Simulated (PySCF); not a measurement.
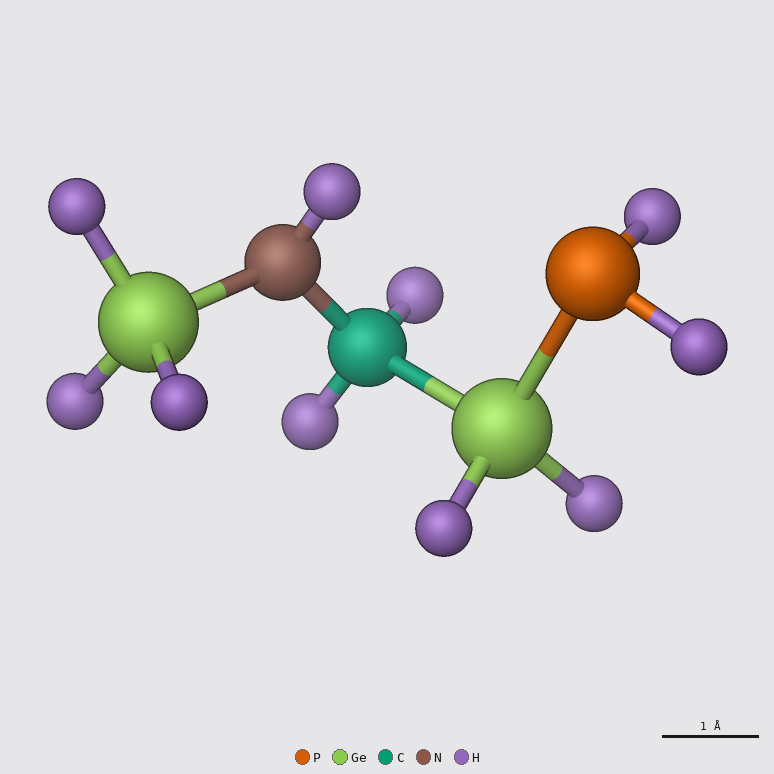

A ball-and-stick model of a molecule. Every bond is drawn as one stick, whatever its order.

The computed structure is the end point of a GFN2-xTB optimisation. No frequency run is at hand to confirm it as a minimum.

Count the atoms of each element.

CH₁₀Ge₂NP, 15 atoms: 1 carbon, 10 hydrogen, 2 germanium, 1 nitrogen and 1 phosphorus.

How many bonds of each kind are drawn?

5 Ge–H, 2 P–H, 2 C–H, 1 Ge–P, 1 C–Ge, 1 C–N, 1 Ge–N, 1 N–H.

Give the symmetry (Schoenflies symbol).

C1.

What is its SMILES?

[PH2][GeH2][CH2][NH][GeH3]

More results for the same structure follow; atom numbers are the same in all pictures, views and colours differ.

**Geometry**

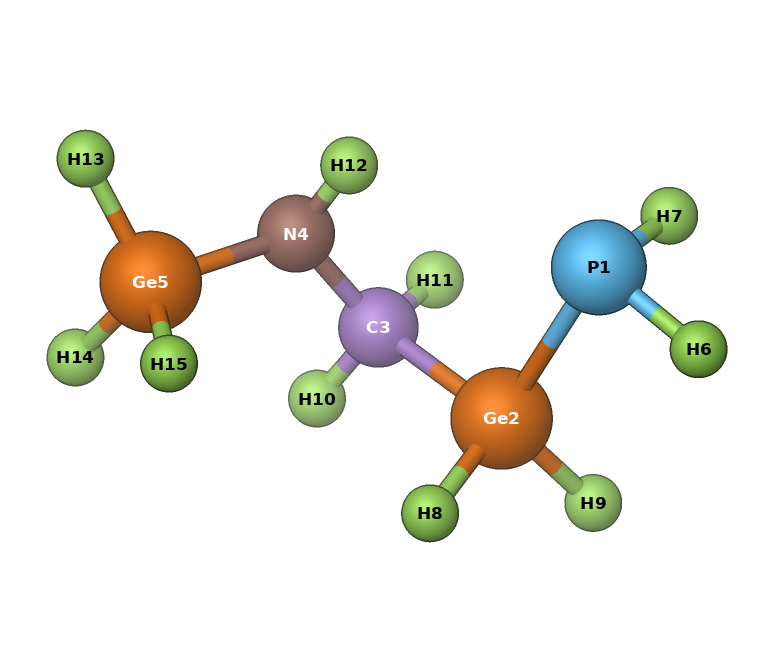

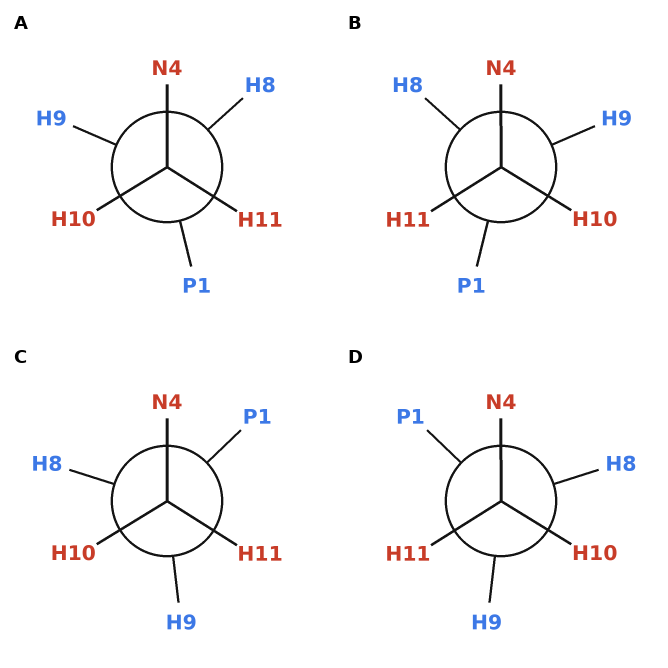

Distant atoms are faded towards the background colour. Bonds that would overlap in a projection are set slightly apart. No frequency run is at hand to confirm it as a minimum.

Which Newman projection shows the view along C3–Ge2, with C3 in front?

D. The torsion angle N4–C3–Ge2–P1 is −46°, synclinal (gauche).

**Spin–spin coupling**

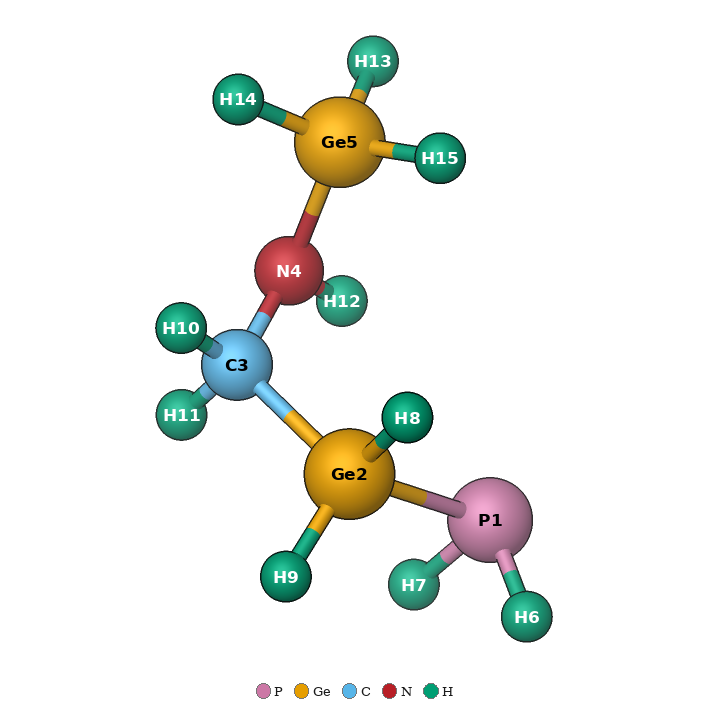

No frequency run is at hand to confirm it as a minimum. Method: B3LYP/pcJ-1 (pcSseg-1 on Ge) indirect spin-spin coupling, non-relativistic, gas phase (PySCF 2.14.0). Isotopes: 13C, 1H, 15N, 31P.

Give the spin–spin coupling constants of these pairs, with the number of bonds between them: P1/H6, P1/H7, C3/N4, N4/H12, P1/H9, P1/C3, N4/H11, N4/H13, P1/N4.

```csv
pair,bonds apart,J (Hz)
"P1, H6",1,192.0
"P1, H7",1,184.0
"C3, N4",1,−4.6
"N4, H12",1,−75.2
"P1, H9",2,−12.5
"P1, C3",2,7.7
"N4, H11",2,−2.7
"N4, H13",2,−8.6
"P1, N4",3,−0.8
```

**Dipole moment**

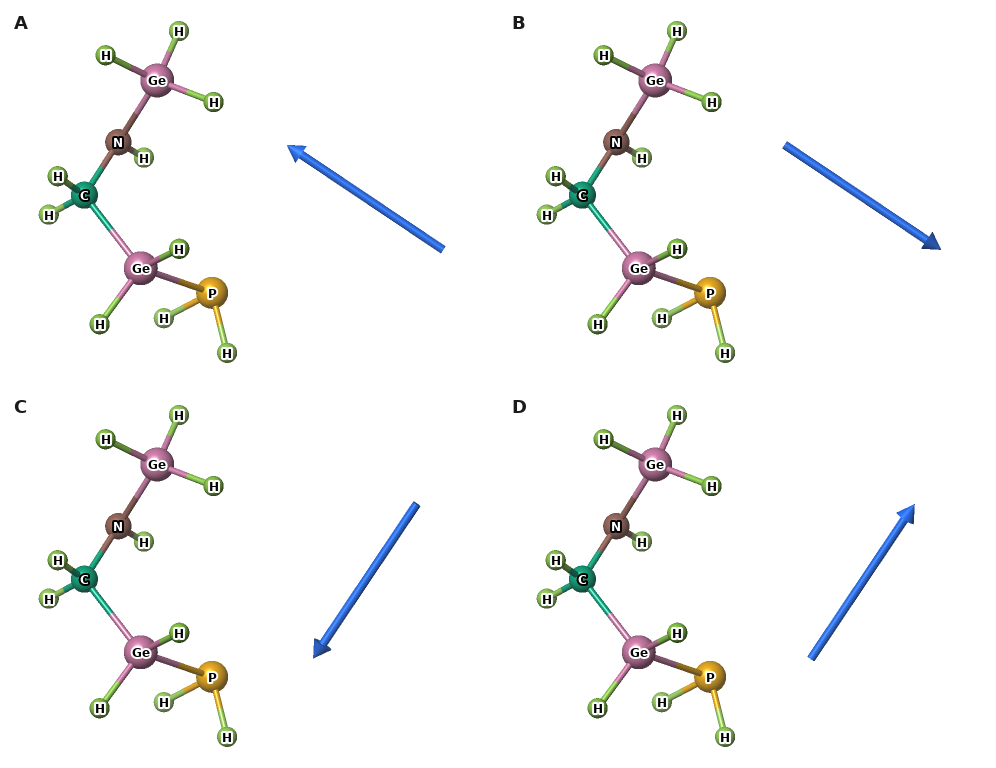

The same molecule four times, each with an arrow. No frequency run is at hand to confirm it as a minimum. Properties computed with B3LYP/pcJ-1 (pcSseg-1 on Ge), gas phase (PySCF 2.14.0).

Which arrow points along the dipole moment, from the negative to the positive end?

C. The dipole moment is 0.77 D.

**Quadrupole coupling**

No frequency run is at hand to confirm it as a minimum. Electric field gradients from the ground-state density, B3LYP/pcJ-1 (pcSseg-1 on Ge) (PySCF 2.14.0), non-relativistic apart from any core potentials.

Give the largest field-gradient component, the quadrupole coupling constant and the asymmetry for 73Ge at Ge2 (Q = −196 mb), 14N at N4 (Q = 20.44 mb), 73Ge at Ge5 (Q = −196 mb), 2H at H6 (Q = 2.86 mb), 2H at H7 (Q = 2.86 mb).

| atom | V_zz (a.u.) | e²qQ/h (MHz) | η |
| --- | --- | --- | --- |
| Ge2 | 0.536 | −24.7 | 0.32 |
| N4 | −1.087 | −5.22 | 0.27 |
| Ge5 | 0.782 | −36.0 | 0.09 |
| H6 | 0.208 | 0.140 | 0.07 |
| H7 | 0.205 | 0.138 | 0.07 |

The geometry is semi-empirical. Around Ge, P such bond lengths and angles can be off by a tenth of an ångström or more and by several degrees, and values that hang on the shape move with them.

Time and hardware: the PySCF run behind this (15 atoms in its input) took 2.9 min of wall time on one thread of Arm Neoverse N1, with a peak memory of 1.2 GiB. The host was shared, so the time is rough.
